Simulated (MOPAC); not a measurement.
# A workflow on C3H7FMg (SMILES C[CH](C)[Mg][F])

Wanted: a structure relaxation (singlet C3H7FMg, AM1), then a structure relaxation (singlet C3H7FMg, AM1), then a calculation of the kind “saddle” (singlet C3H7FMg, AM1), then a transition-state search (singlet C3H7FMg, AM1), then vibrational wavenumbers (singlet C3H7FMg, AM1), then a reaction path (singlet C3H7FMg, AM1) of C3H7FMg. 

Program for the calculation: MOPAC 23.2.5.

8 further runs of the same task are left out: 1 that didn't finish, 7 set aside as unsound or not needed.

## (1) Starting point

The species is C3H7FMg (12 atoms), meant as a singlet with charge 0. As SMILES, `C[CH](C)[Mg][F]`. Geometry: a rough force-field guess. The run starts from this shape.

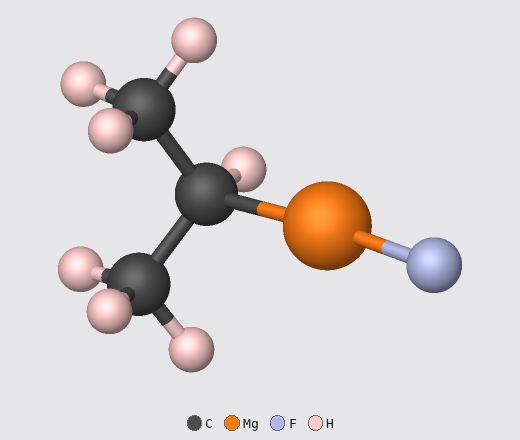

Viewed from a chosen angle; carbon dark grey, magnesium orange, fluorine light blue, hydrogen pink.

## (2) A structure relaxation at AM1 (run 1)

The input, job.mop:

```
AM1 CYCLES=200 GNORM=0.2 AUX(PRECISION=9) THREADS=1
job C3H7FMg

C -1.063900 1 -0.731800 1 0.572900 1
C 0.132600 1 0.171100 1 0.414400 1
C 1.219700 1 -0.577000 1 -0.312500 1
Mg -0.287600 1 1.951800 1 -0.735600 1
F -0.811200 1 3.535200 1 -1.789900 1
H -1.902600 1 -0.085900 1 1.074800 1
H -0.862500 1 -1.593000 1 1.164400 1
H -1.450400 1 -0.968900 1 -0.446400 1
H 0.491100 1 0.510000 1 1.462500 1
H 2.140500 1 0.084600 1 -0.369500 1
H 0.912300 1 -0.875200 1 -1.295300 1
H 1.559000 1 -1.476000 1 0.294200 1
```

On the command line:

```bash
$ mopac job.mop
```

job.out:

```text
MOPAC v23.2.5
AM1 CALCULATION RESULTS
[...]
 *  GNORM      - EXIT WHEN GRADIENT NORM DROPS BELOW 0.200
[...]
           Empirical Formula: C3 H7 Mg F  =    12 atoms
      MOLECULAR POINT GROUP   :   Cs
[...]
 CYCLE:     1 TIME:   0.004 TIME LEFT:  2.00D  GRAD.:   178.070 HEAT: -72.80747
[...]
 CYCLE:    52 TIME:   0.000 TIME LEFT:  2.00D  GRAD.:     0.090 HEAT: -91.66087
[...]
     SCF FIELD WAS ACHIEVED
[...]
          FINAL HEAT OF FORMATION =        -91.66087 KCAL/MOL =    -383.50907 KJ/MOL
          COSMO AREA              =        130.94 SQUARE ANGSTROMS
          COSMO VOLUME            =        117.14 CUBIC ANGSTROMS
          GRADIENT NORM           =          0.09012          =       0.02601 PER ATOM
          IONIZATION POTENTIAL    =          8.826176 EV
          HOMO LUMO ENERGIES (EV) =         -8.826  0.480
          NO. OF FILLED LEVELS    =         14
          MOLECULAR WEIGHT        =         86.3917         POINT GROUP:  Cs
[...]
                             CARTESIAN COORDINATES
   1    C       -1.101944170    -0.611597332     0.533154422
   2    C        0.153771359     0.197533397     0.425153447
   3    C        1.246079031    -0.505669956    -0.320458833
   4   Mg       -0.338381142     1.938069087    -0.726894259
   5    F       -0.745717166     3.305532305    -1.702038489
   6    H       -1.896660305    -0.050187780     1.086299142
   7    H       -0.911501916    -1.566281214     1.088773057
   8    H       -1.500461404    -0.887427391    -0.476281843
   9    H        0.507256129     0.512198689     1.436462974
  10    H        2.160758251     0.135381773    -0.393462563
  11    H        0.923918825    -0.782507175    -1.356567254
  12    H        1.536342407    -1.453460416     0.202823797
[...]
              NET ATOMIC CHARGES AND DIPOLE CONTRIBUTIONS
  ATOM NO.   TYPE          CHARGE      No. of ELECS.   s-Pop       p-Pop
    1          C          -0.171131        4.1711     1.21597     2.95516
    2          C          -0.334409        4.3344     1.23030     3.10411
    3          C          -0.171237        4.1712     1.21597     2.95527
    4         Mg           0.737435        1.2626     0.60461     0.65796
    5          F          -0.491602        7.4916     1.86704     5.62456
    6          H           0.057584        0.9424     0.94242
    7          H           0.061342        0.9387     0.93866
    8          H           0.055615        0.9444     0.94439
    9          H           0.081715        0.9183     0.91829
   10          H           0.057470        0.9425     0.94253
   11          H           0.055779        0.9442     0.94422
   12          H           0.061439        0.9386     0.93856
 DIPOLE           X         Y         Z       TOTAL
 POINT-CHG.     0.499    -1.452     1.232     1.968
 HYBRID        -0.253     0.733    -0.617     0.991
 SUM            0.246    -0.719     0.615     0.978
[...]
 * JOB ENDED NORMALLY *
[...]
```

Wall time 0.16 s (1 thread of Arm Neoverse N1, shared host).

Step by step:

| step | energy from the first frame kept (eV) | largest force (eV/Å) |
| --- | --- | --- |
| 0 | 0.0000 | 3.9800 |
| 3 | -0.7472 | 0.9962 |
| 6 | -0.7937 | 0.9141 |
| 9 | -0.8100 | 0.1460 |
| 12 | -0.8118 | 0.1832 |
| 15 | -0.8148 | 0.1174 |
| 18 | -0.8161 | 0.0489 |
| 21 | -0.8167 | 0.0179 |
| 24 | -0.8169 | 0.0317 |
| 27 | -0.8172 | 0.0369 |
| 30 | -0.8174 | 0.0146 |
| 33 | -0.8174 | 0.0057 |
| 36 | -0.8174 | 0.0061 |
| 39 | -0.8174 | 0.0106 |
| 42 | -0.8175 | 0.0094 |
| 45 | -0.8175 | 0.0056 |
| 48 | -0.8175 | 0.0094 |
| 51 | -0.8176 | 0.0018 |

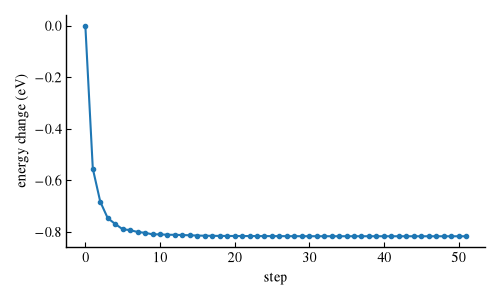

Energy along the run.

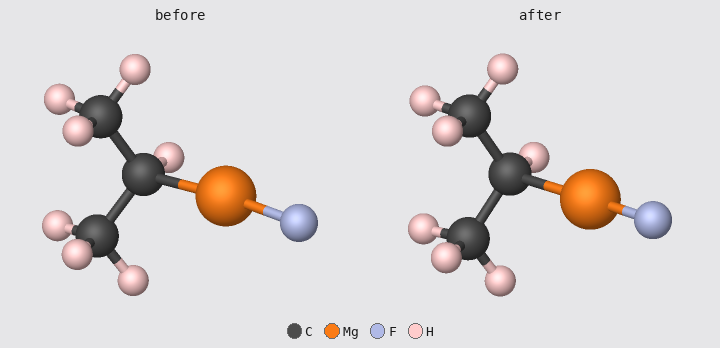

Before and after, at one scale.

After the run. Bond lengths: C1–C2 1.498 Å, C2–C3 1.498 Å, C2–Mg4 2.145 Å, Mg4–F5 1.728 Å, C1–H6 1.119 Å, C1–H7 1.121 Å, C1–H8 1.120 Å, C2–H9 1.117 Å, C3–H10 1.119 Å, C3–H11 1.120 Å, C3–H12 1.121 Å. Some angles: C1–C2–C3 113.2°, C1–C2–Mg4 106.5°, C3–C2–Mg4 106.3°, C2–Mg4–F5 178.0°, C1–C2–H9 110.6°, C3–C2–H9 110.6°, Mg4–C2–H9 109.3°, C2–C1–H6 111.1°, C2–C1–H7 110.7°, C2–C1–H8 111.5°.

## (3) Base: a geometry optimisation at AM1 (run 2)

The input, input.mop:

```
AM1 CYCLES=200 GNORM=0.2 AUX(PRECISION=6) T=10M THREADS=1
C3H7FMg optimise

C     -1.063900 1    -0.731800 1     0.572900 1
C      0.132600 1     0.171100 1     0.414400 1
C      1.219700 1    -0.577000 1    -0.312500 1
Mg    -0.287600 1     1.951800 1    -0.735600 1
F     -0.811200 1     3.535200 1    -1.789900 1
H      0.023702 1     1.164431 1     0.757498 1
H     -0.862500 1    -1.593000 1     1.164400 1
H     -1.450400 1    -0.968900 1    -0.446400 1
H      0.491100 1     0.510000 1     1.462500 1
H      2.140500 1     0.084600 1    -0.369500 1
H      0.912300 1    -0.875200 1    -1.295300 1
H      1.559000 1    -1.476000 1     0.294200 1
```

On the command line:

```bash
$ mopac input.mop
```

input.out:

```text
MOPAC v23.2.5
AM1 CALCULATION RESULTS
[...]
 *  GNORM      - EXIT WHEN GRADIENT NORM DROPS BELOW 0.200
[...]
           Empirical Formula: C3 H7 Mg F  =    12 atoms
      MOLECULAR POINT GROUP   :   C1
[...]
 CYCLE:     1 TIME:   0.004 TIME LEFT: 10.00M  GRAD.:   301.114 HEAT:  77.70436
[...]
 CYCLE:   108 TIME:   0.004 TIME LEFT: 10.00M  GRAD.:     0.165 HEAT: -96.01624
[...]
     SCF FIELD WAS ACHIEVED
[...]
          FINAL HEAT OF FORMATION =        -96.01624 KCAL/MOL =    -401.73195 KJ/MOL
          COSMO AREA              =        126.99 SQUARE ANGSTROMS
          COSMO VOLUME            =        113.65 CUBIC ANGSTROMS
          GRADIENT NORM           =          0.16469          =       0.04754 PER ATOM
          IONIZATION POTENTIAL    =          9.119307 EV
          HOMO LUMO ENERGIES (EV) =         -9.119  0.758
          NO. OF FILLED LEVELS    =         14
          MOLECULAR WEIGHT        =         86.3917         POINT GROUP:  Cs
[...]
                             CARTESIAN COORDINATES
   1    C       -1.029604145     0.032990148     0.534241525
   2    C        0.368056306    -0.482083931     0.737646130
   3    C        1.381798565     0.217812922    -0.152859986
   4   Mg       -0.750926138     1.543406735    -0.964256571
   5    F       -0.653922954     2.787265558    -2.171576444
   6    H        0.681487358    -0.345516423     1.808209260
   7    H       -1.452315770     0.476125012     1.460813162
   8    H       -1.717801607    -0.756835016     0.165277525
   9    H        0.411136982    -1.585077921     0.527082114
  10    H        2.404792929    -0.195943152     0.025111935
  11    H        1.436025025     1.324766096     0.075602035
  12    H        1.151992870     0.052089891    -1.248268460
[...]
              NET ATOMIC CHARGES AND DIPOLE CONTRIBUTIONS
  ATOM NO.   TYPE          CHARGE      No. of ELECS.   s-Pop       p-Pop
    1          C          -0.412942        4.4129     1.24241     3.17053
    2          C          -0.126767        4.1268     1.20945     2.91731
    3          C          -0.201965        4.2020     1.22188     2.98009
    4         Mg           0.708912        1.2911     0.58861     0.70248
    5          F          -0.506045        7.5060     1.86885     5.63719
    6          H           0.073451        0.9265     0.92655
    7          H           0.075134        0.9249     0.92487
    8          H           0.075011        0.9250     0.92499
    9          H           0.073472        0.9265     0.92653
   10          H           0.082776        0.9172     0.91722
   11          H           0.079438        0.9206     0.92056
   12          H           0.079525        0.9205     0.92048
 DIPOLE           X         Y         Z       TOTAL
 POINT-CHG.     0.697    -1.837     1.607     2.539
 HYBRID         0.377     0.640    -0.691     1.014
 SUM            1.074    -1.198     0.916     1.851
[...]
 * JOB ENDED NORMALLY *
[...]
```

It took 0.28 s on 1 thread of Arm Neoverse N1, shared host.

The path in brief:

| step | energy from the first frame kept (eV) | largest force (eV/Å) |
| --- | --- | --- |
| 0 | 0.0000 | 8.0877 |
| 5 | -3.0850 | 3.0887 |
| 10 | -4.1546 | 2.6603 |
| 15 | -6.5700 | 1.2922 |
| 20 | -7.1097 | 0.3702 |
| 25 | -7.2321 | 0.2999 |
| 30 | -7.3213 | 0.4691 |
| 35 | -7.3462 | 0.1656 |
| 40 | -7.3875 | 0.3439 |
| 45 | -7.4067 | 0.1719 |
| 50 | -7.4216 | 0.1886 |
| 55 | -7.4406 | 0.2961 |
| 60 | -7.4610 | 0.1872 |
| 65 | -7.4896 | 0.1572 |
| 70 | -7.5044 | 0.1465 |
| 75 | -7.5131 | 0.1517 |
| 80 | -7.5197 | 0.1013 |
| 85 | -7.5230 | 0.0828 |
| 90 | -7.5259 | 0.0812 |
| 95 | -7.5316 | 0.0971 |
| 100 | -7.5331 | 0.0177 |
| 105 | -7.5332 | 0.0065 |
| 107 | -7.5332 | 0.0043 |

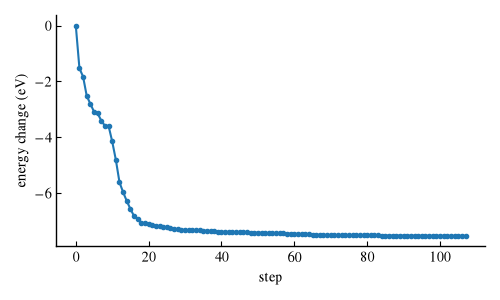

Energy along the run.

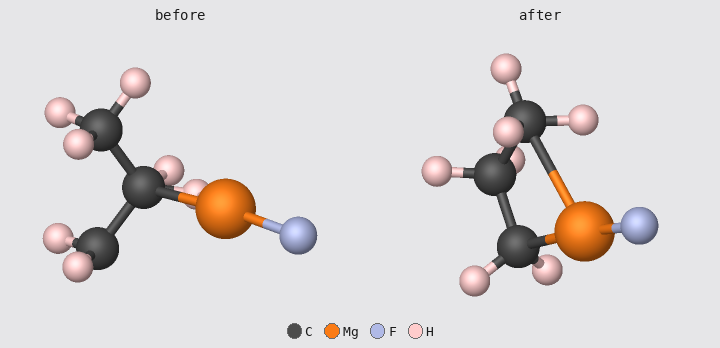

Before and after, at one scale.

After the run. Bond lengths: C1–C2 1.503 Å, C2–C3 1.520 Å, C1–Mg4 2.146 Å, Mg4–F5 1.736 Å, C2–H6 1.124 Å, C1–H7 1.111 Å, C1–H8 1.111 Å, C2–H9 1.124 Å, C3–H10 1.118 Å, C3–H11 1.132 Å, C3–H12 1.131 Å. Some angles: C1–C2–C3 112.5°, C2–C1–Mg4 102.4°, C1–Mg4–F5 175.7°, C1–C2–H6 110.3°, C1–C2–H9 110.3°, C3–C2–H6 108.4°, C3–C2–H9 108.5°, C2–C1–H7 112.2°, C2–C1–H8 112.2°, Mg4–C1–H7 110.6°.

## (4) A calculation of the kind “saddle” at AM1 (run 3)

The input, c3h7fmg.mop:

```
AM1 CHARGE=0 SINGLET SADDLE BAR=0.03 XYZ AUX(PRECISION=6) T=10M THREADS=1
saddle of C3H7FMg
C[CH](C)[Mg][F]
C     -1.101944    -0.611597     0.533154
C      0.153771     0.197533     0.425153
C      1.246079    -0.505670    -0.320459
Mg    -0.338381     1.938069    -0.726894
F     -0.745717     3.305532    -1.702038
H     -1.896660    -0.050188     1.086299
H     -0.911502    -1.566281     1.088773
H     -1.500461    -0.887427    -0.476282
H      0.507256     0.512199     1.436463
H      2.160758     0.135382    -0.393463
H      0.923919    -0.782507    -1.356567
H      1.536342    -1.453460     0.202824

C     -1.029604     0.032990     0.534242
C      0.368056    -0.482084     0.737646
C      1.381799     0.217813    -0.152860
Mg    -0.750926     1.543407    -0.964257
F     -0.653923     2.787266    -2.171576
H      0.681487    -0.345516     1.808209
H     -1.452316     0.476125     1.460813
H     -1.717802    -0.756835     0.165278
H      0.411137    -1.585078     0.527082
H      2.404793    -0.195943     0.025112
H      1.436025     1.324766     0.075602
H      1.151993     0.052090    -1.248268
```

On the command line:

```bash
$ mopac c3h7fmg.mop
```

c3h7fmg.out:

```text
MOPAC v23.2.5
AM1 CALCULATION RESULTS
[...]
           Empirical Formula: C3 H7 Mg F  =    12 atoms
      MOLECULAR POINT GROUP   :   Cs
[...]
 GRADIENT NORM       0.163676
[...]
 GRADIENT NORM       3.542419
[...]
 GRADIENT NORM      46.233037
[...]
     SCF FIELD WAS ACHIEVED
[...]
          FINAL HEAT OF FORMATION =         -2.42886 KCAL/MOL =     -10.16236 KJ/MOL
          COSMO AREA              =        126.33 SQUARE ANGSTROMS
          COSMO VOLUME            =        112.63 CUBIC ANGSTROMS
          GRADIENT NORM           =          8.37393          =       2.41735 PER ATOM
          IONIZATION POTENTIAL    =          6.954341 EV
          HOMO LUMO ENERGIES (EV) =         -6.954 -0.202
          NO. OF FILLED LEVELS    =         14
          MOLECULAR WEIGHT        =         86.3917         POINT GROUP:  C1
[...]
                             CARTESIAN COORDINATES
   1    C       -0.874707624    -0.180292003     0.676282246
   2    C        0.617444046     0.134529470     0.797059438
   3    C        1.463050941    -0.050545960    -0.407605197
   4   Mg       -0.488274374     1.737922212    -0.545374266
   5    F       -0.789014834     3.213789978    -1.413742232
   6    H       -0.479130698     0.931417358     1.322335864
   7    H       -1.311701289    -0.853125023     1.429799956
   8    H       -1.190544278    -0.564546436    -0.344922863
   9    H        1.096859425    -0.301748309     1.693586968
  10    H        2.449552919     0.457206947    -0.264124062
  11    H        1.020537578     0.334811569    -1.392201523
  12    H        1.662396190    -1.138986359    -0.582837060
[...]
              NET ATOMIC CHARGES AND DIPOLE CONTRIBUTIONS
  ATOM NO.   TYPE          CHARGE      No. of ELECS.   s-Pop       p-Pop
    1          C          -0.530084        4.5301     1.27544     3.25464
    2          C          -0.592524        4.5925     1.28044     3.31209
    3          C          -0.112342        4.1123     1.20463     2.90772
    4         Mg           0.925711        1.0743     0.34600     0.72828
    5          F          -0.498767        7.4988     1.86949     5.62927
    6          H           0.366293        0.6337     0.63371
    7          H           0.088441        0.9116     0.91156
    8          H           0.106221        0.8938     0.89378
    9          H           0.098502        0.9015     0.90150
   10          H           0.068972        0.9310     0.93103
   11          H           0.028620        0.9714     0.97138
   12          H           0.050956        0.9490     0.94904
 DIPOLE           X         Y         Z       TOTAL
 POINT-CHG.    -0.730     0.896     0.329     1.202
 HYBRID         0.105    -1.603    -0.526     1.691
 SUM           -0.625    -0.707    -0.197     0.964
[...]
 * JOB ENDED NORMALLY *
[...]
```

It took 1.7 s on 1 thread of Arm Neoverse N1, shared host.

(Part 1 of 2 ends here.)
